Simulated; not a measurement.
# Interface layers in Zr/WSe2/Zr, part 6 of 6

The clean Zr/WSe2/Zr junction against two with a changed interface. Both electrodes are Zr hcp(0001); the barrier is WSe2 3R layers (two layers in the relaxed core). In the first transport cell, after relaxation, the nearest pair of electrode and barrier is Zr–Se at 2.79 Å, along the normal, at the lower face and Zr–Se at 2.79 Å, along the normal, at the upper one. Added layers are forced onto the same net, whatever their own spacing. All share a net of side 3.3 Å, which strains the lower electrode by +2.2 % and the barrier by +0.0 %, against typed lattice constants near PBE's. The first steps treat the bulk electrodes alone.

PBE+D3(BJ) DFT, plane waves, PAW files (the session's first sound run).

So far, transmission at the Fermi level (a spin, zone mean): step 4 (transmission over a wide range of energy, inserted clean, atomic planes in the …) 0.00836; step 5 (conductance on a fine mesh, inserted clean, atomic planes in the barrier 6) 0.0109; step 7 (the open system: T(E), inserted 1 monolayer of Cu at the left face, gap between …) 0.00118; step 8 (conductance, inserted 1 monolayer of Cu at the left face, gap between the …) 0.00149.

### 10. The open system: T(E), inserted 1 monolayer of Al at the left face, gap between the electrodes 17.31 Å

This step: PBE DFT, plane waves, PAW files; ballistic transmission by layer matching between semi-infinite leads.

System of this step: Zr/1 monolayer of Al/WSe2/Zr. The cell holds 29 atoms: 22 Zr, 1 Al, 4 Se and 2 W. Cell: a = 3.300 Å, b = 3.300 Å, c = 81.034 Å, α = 90.0°, β = 90.0°, γ = 120.0°. Regions: left electrode, 11 atoms (11 Zr); barrier, 7 atoms (1 Al, 4 Se and 2 W); right electrode, 11 atoms (11 Zr). Vacuum lies along c.

A wide window again for the changed junction, to set beside the clean one.

input.yaml reads:

```yaml
crystal:
  lattice:
    - [3.3, 0.0, 0.0]
    - [-1.65, 2.8578838325, 0.0]
    - [0.0, 0.0, 81.034045319]
  atoms:
    - { symbol: Zr, position: [0.0, 0.0, 0.086383445] }
    - { symbol: Zr, position: [0.33333333, 0.66666667, 0.1170938302] }
    - { symbol: Zr, position: [0.0, 0.0, 0.1478042154] }
    - { symbol: Zr, position: [0.33333333, 0.66666667, 0.1785146006] }
    - { symbol: Zr, position: [0.0, 0.0, 0.2092249858] }
    - { symbol: Zr, position: [0.33333333, 0.66666667, 0.239935371] }
    - { symbol: Zr, position: [0.0, 0.0, 0.2706457561] }
    - { symbol: Zr, position: [0.33333333, 0.66666667, 0.3013561413] }
    - { symbol: Zr, position: [0.0, 0.0, 0.3320665265] }
    - { symbol: Zr, position: [0.33333333, 0.66666667, 0.3627769117] }
    - { symbol: Zr, position: [0.0, 0.0, 0.3934944054] }
    - { symbol: Al, position: [0.33333333, 0.66666667, 0.4204356892] }
    - { symbol: Se, position: [0.33333333, 0.66666667, 0.4523144019] }
    - { symbol: W, position: [0.0, 0.0, 0.473248935] }
    - { symbol: Se, position: [0.33333333, 0.66666667, 0.4939433843] }
    - { symbol: Se, position: [0.0, 0.0, 0.5310574509] }
    - { symbol: W, position: [0.66666667, 0.33333333, 0.5516762382] }
    - { symbol: Se, position: [0.0, 0.0, 0.5727478808] }
    - { symbol: Zr, position: [0.0, 0.0, 0.6071175021] }
    - { symbol: Zr, position: [0.33333333, 0.66666667, 0.6372230883] }
    - { symbol: Zr, position: [0.0, 0.0, 0.6679334735] }
    - { symbol: Zr, position: [0.33333333, 0.66666667, 0.6986438587] }
    - { symbol: Zr, position: [0.0, 0.0, 0.7293542439] }
    - { symbol: Zr, position: [0.33333333, 0.66666667, 0.760064629] }
    - { symbol: Zr, position: [0.0, 0.0, 0.7907750142] }
    - { symbol: Zr, position: [0.33333333, 0.66666667, 0.8214853994] }
    - { symbol: Zr, position: [0.0, 0.0, 0.8521957846] }
    - { symbol: Zr, position: [0.33333333, 0.66666667, 0.8829061698] }
    - { symbol: Zr, position: [0.0, 0.0, 0.913616555] }
kpoints:
  mp_grid: { grid: [12, 12, 1] }
scf:
  occupations: { method: fermi_dirac, width: 0.1 }
  max_iter: 150
hamiltonian:
  xc: pbe
output:
  transmission:
    kmesh: [12, 12]
    e_range: [-2.5, 2.5]
    de: 0.1
    leads: [[4, 6], [23, 25]]
  dos: { projected: true, e_range: [-6, 5], de: 0.05 }
  write_potential: true
  write_density: true
  volumetric_format: npy
```

On the command line:

```
$ dft run input.yaml --threads 4 --pin off --max-ram 12288MiB --backend cpu --events-out ev --progress --plain --runs-dir out
```

Numbers of over 12 decimals in the logs are rounded to 6 here.

Log:

```text
[...]
Crystal: 29 atoms, lattice volume = 764.233 Å³
Basis set: ecut = 420 eV, 15199 PW (Γ)
Bands: 216, of which v1, the nominal top of the filled ones, is band 180 counted from 1 (179 counted from 0)
Symmetry: 6 space group operations
[...]
k-points: 19 of 144 (time reversal used)
[...]
--- Transmission ---
  basis      : 85 plane waves across, 78 finite elements along
  points     : 19, standing for a mesh of 12 x 12
[...]
channels       : 6.944444e-1 a spin
[...]
slowest decay  : 0.0775 /Å at (0.2500, 0.1667)
[...]
channels       : 6.944444e-1 a spin
[...]
slowest decay  : 0.0775 /Å at (0.2500, 0.1667)
  junction   : crystal 0 to crystal 1, 19.99 to 58.56 Å
    transmission   : 3.675225e-3 a spin
[...]
[key lines of the parts left out:]
SCF converged after 12 iterations
Free energy (F): -135228.432697 eV
Fermi energy:    11.194572 eV
```

Run time: 5.2 min. Hardware: 4 threads of Arm Neoverse V2, shared host; peak memory 5.4 GiB; 18 min of CPU time.

At the Fermi level the transmission is 0.0037, as a zone mean for one spin on this coarse mesh. In the worse lead the potential repeats within 31 meV, which the program flags as too much for a lead, so G carries that doubt.

### 11. Conductance, inserted 1 monolayer of Al at the left face, gap between the electrodes 17.31 Å

The conductance of the changed junction, on the mesh and energies of the first conductance run.

Changes to input.yaml since step 10:

```diff
@@ -44,9 +44,5 @@
   transmission:
-    kmesh: [12, 12]
-    e_range: [-2.5, 2.5]
-    de: 0.1
+    kmesh: [30, 30]
+    e_range: [-0.26, 0.27]
+    de: 0.0375
     leads: [[4, 6], [23, 25]]
-  dos: { projected: true, e_range: [-6, 5], de: 0.05 }
-  write_potential: true
-  write_density: true
-  volumetric_format: npy
```

Log:

```text
[...]
Crystal: 29 atoms, lattice volume = 764.233 Å³
Basis set: ecut = 420 eV, 15199 PW (Γ)
Bands: 216, of which v1, the nominal top of the filled ones, is band 180 counted from 1 (179 counted from 0)
Symmetry: 6 space group operations
[...]
k-points: 19 of 144 (time reversal used)
[...]
channels       : 6.044444e-1 a spin
[...]
slowest decay  : 0.0131 /Å at (0.2333, 0.2000)
[...]
filled         : 50.6 meV under the level at which it is neutral
    channels       : 6.044444e-1 a spin
[...]
slowest decay  : 0.0127 /Å at (0.2333, 0.2000)
  junction   : crystal 0 to crystal 1, 19.99 to 58.56 Å
    transmission   : 2.040108e-3 a spin
[...]
resistance     : 4.8689e-1 Ω µm² beyond half of each lead's own
[key lines of the parts left out:]
SCF converged after 12 iterations
Free energy (F): -135228.432697 eV
Fermi energy:    11.194572 eV
```

Elapsed: 8 min, on 4 threads; peak memory 4.6 GiB.

One spin. The transmission, zone mean by energy, zero at the Fermi level:

| energy (eV) | transmission, zone mean |
| --- | --- |
| -0.260 | 0.00195 |
| -0.223 | 0.00281 |
| -0.185 | 0.00282 |
| -0.147 | 0.00101 |
| -0.110 | 7.9e-4 |
| -0.072 | 0.00127 |
| -0.035 | 0.00183 |
| 0.003 | 0.00204 |
| 0.040 | 0.00270 |
| 0.077 | 0.00373 |
| 0.115 | 0.00510 |
| 0.152 | 0.00939 |
| 0.190 | 0.0129 |
| 0.228 | 0.0213 |
| 0.265 | 0.0315 |

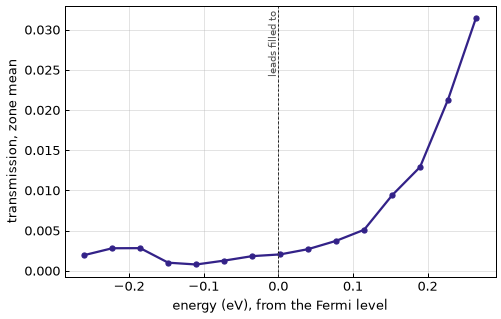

Transmission, zone mean against energy.

G = 2.0e12 S/m² (1/G = 0.489 Ω µm²), 0.21 times the clean junction, a change inside the error estimates. Apart from band edges and resonances, the largest error estimate is 74 %, from the leads' potential steps. For edges and narrow resonances that could lie between the energies solved the program puts 145 %, while dropping every other energy moves G by 1.8 %. In the worse lead the potential repeats within 31 meV, which the program flags as too much for a lead, so G carries that doubt.

### 12. The runs side by side

This step: Conductance with and without an inserted layer.

No new run: the results side by side.

Ladder, by row:

| level | run | G (S/m²) | resistance beyond half of each lead's own (Ω µm²) | core seconds |
| --- | --- | --- | --- | --- |
| clean | converged | 9.76e12 | 0.1006 | 1488 |
| 1 monolayer of Cu at the left face | converged | - | - | 1621 |
| 1 monolayer of Al at the left face | converged | 2.05e12 | 0.4869 | 1467 |

### 13. The same cell, other settings

This step: PBE DFT, plane waves, PAW files; ballistic transmission by layer matching between semi-infinite leads; changed: output.transmission.e_range = [1, -1].

System of this step: Zr/WSe2/Zr. The cell holds 28 atoms: 22 Zr, 4 Se and 2 W. Cell: a = 3.300 Å, b = 3.300 Å, c = 78.985 Å, α = 90.0°, β = 90.0°, γ = 120.0°. Regions: left electrode, 11 atoms (11 Zr); barrier, 6 atoms (4 Se and 2 W); right electrode, 11 atoms (11 Zr). Vacuum lies along c.

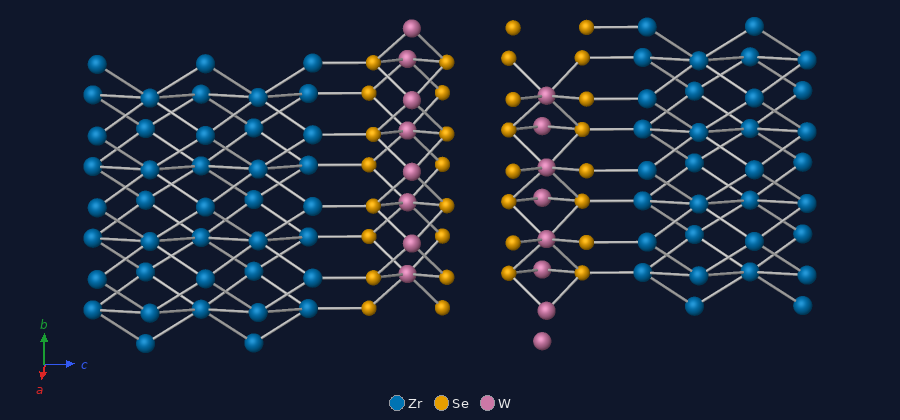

The cell of this step (zirconium blue, selenium orange, tungsten pink). Drawn is a stretch of 33 Å of the 65 Å that the atoms span along c, seen along the normal of the bc plane, with neighbouring cells across it. Bonds to atoms that aren't drawn are left out.

This run repeats an earlier one, its twin (the spectrum run, 6 atomic planes between the electrodes, clean), with one setting changed (output.transmission.e_range; files written aside). The setting was drawn as a possible misstep, on purpose. Where the input is shown as a difference, that is against the step before, not the twin.

input.yaml reads:

```yaml
crystal:
  lattice:
    - [3.3, 0.0, 0.0]
    - [-1.65, 2.8578838325, 0.0]
    - [0.0, 0.0, 78.9854917698]
  atoms:
    - { symbol: Zr, position: [0.0, 0.0, 0.0886238706] }
    - { symbol: Zr, position: [0.33333333, 0.66666667, 0.1201307548] }
    - { symbol: Zr, position: [0.0, 0.0, 0.151637639] }
    - { symbol: Zr, position: [0.33333333, 0.66666667, 0.1831445233] }
    - { symbol: Zr, position: [0.0, 0.0, 0.2146514075] }
    - { symbol: Zr, position: [0.33333333, 0.66666667, 0.2461582917] }
    - { symbol: Zr, position: [0.0, 0.0, 0.2776651759] }
    - { symbol: Zr, position: [0.33333333, 0.66666667, 0.3091720602] }
    - { symbol: Zr, position: [0.0, 0.0, 0.3406789444] }
    - { symbol: Zr, position: [0.33333333, 0.66666667, 0.3721858286] }
    - { symbol: Zr, position: [0.0, 0.0, 0.4030904364] }
    - { symbol: Se, position: [0.0, 0.0, 0.4383685163] }
    - { symbol: W, position: [0.66666667, 0.33333333, 0.4599519337] }
    - { symbol: Se, position: [0.0, 0.0, 0.4811261647] }
    - { symbol: Se, position: [0.66666667, 0.33333333, 0.5188938756] }
    - { symbol: W, position: [0.33333333, 0.66666667, 0.5400527592] }
    - { symbol: Se, position: [0.66666667, 0.33333333, 0.5616409418] }
    - { symbol: Zr, position: [0.66666667, 0.33333333, 0.596910975] }
    - { symbol: Zr, position: [0.0, 0.0, 0.6278141714] }
    - { symbol: Zr, position: [0.66666667, 0.33333333, 0.6593210556] }
    - { symbol: Zr, position: [0.0, 0.0, 0.6908279398] }
    - { symbol: Zr, position: [0.66666667, 0.33333333, 0.7223348241] }
    - { symbol: Zr, position: [0.0, 0.0, 0.7538417083] }
    - { symbol: Zr, position: [0.66666667, 0.33333333, 0.7853485925] }
    - { symbol: Zr, position: [0.0, 0.0, 0.8168554767] }
    - { symbol: Zr, position: [0.66666667, 0.33333333, 0.848362361] }
    - { symbol: Zr, position: [0.0, 0.0, 0.8798692452] }
    - { symbol: Zr, position: [0.66666667, 0.33333333, 0.9113761294] }
kpoints:
  mp_grid: { grid: [12, 12, 1] }
scf:
  occupations: { method: fermi_dirac, width: 0.1 }
  max_iter: 150
hamiltonian:
  xc: pbe
output:
  transmission:
    kmesh: [12, 12]
    e_range: [1, -1]
    de: 0.1
    leads: [[4, 6], [22, 24]]
  dos: { projected: true, e_range: [-6, 5], de: 0.05 }
  write_potential: true
  write_density: true
  volumetric_format: npy
```

Log:

```text
Error: invalid value for `output.transmission.e_range`: [1, -1] eV must be finite with min < max
```

Elapsed: 0.05 s, on 4 threads; peak memory 0.09 GiB.

The program refused the input before any cycle.

The program's message: “Error: invalid value for `output.transmission.e_range`: [1, -1] eV must be finite with min < max”

The change that led to it: output.transmission.e_range = [1, -1].

### 14. Results

* conductance, clean: 9.8e12 S/m²
* conductance, 1 monolayer of Al at the left face: 2.0e12 S/m²

In words: With 1 monolayer of Al at the left face the conductance is 0.21 times that of the clean junction, a change inside the error estimates. For band edges and narrow resonances between the energies solved the program's estimate reaches 145 %, so such features can't be ruled out. The program's largest other error estimate on these conductances is 663 %, from the leads' potential steps, in the run that gave 9.8e12 S/m², so that value may be off by a large factor, and what is derived from it shares the doubt. In 2 of these 2 runs a lead's potential steps by more than 25 meV, which the program flags as too much. No spin-orbit coupling, phonons, disorder or image charges enter; the interfaces are ordered, one cell wide and lattice-matched by strain. Semilocal gaps are too small, which can bring a band edge of the barrier nearer to the Fermi level than it is.

[Logs are printed without paths, hosts, clocks, repeated set-up lines and the standing remarks that a program may print on its own settings, such as how far it seeks lower states.]

[Hosts, paths, dates, database ids (printed as entryN), source tags and the programs' standing remarks are cut or masked in the printed files.]
